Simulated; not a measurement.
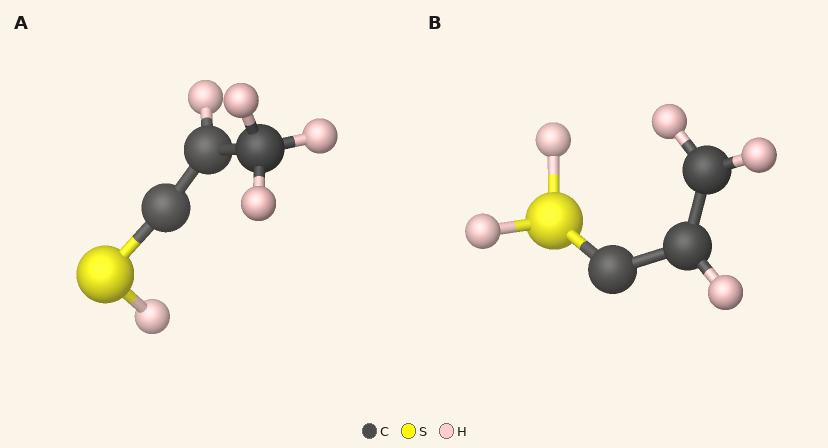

2 stationary structures of one formula. The species has charge +1 and is a spin singlet. Geometries: PBE0-D4/def2-TZVP. Electronic energies: r2SCAN-D4/def2-TZVPP, without zero-point energy. No frequency run is at hand to confirm each as a minimum. Each is one conformer, not always the lowest.

Rank them by energy, lowest first.

Answer. A is lowest; B lies 2.774 eV above it.

Run times: of two timed runs behind this (r2SCAN-D4/def2-TZVPP), the shorter took 4.2 s of wall time and the longer 4.3 s, on 2 threads of Arm Neoverse V2. Shared hosts; development build.
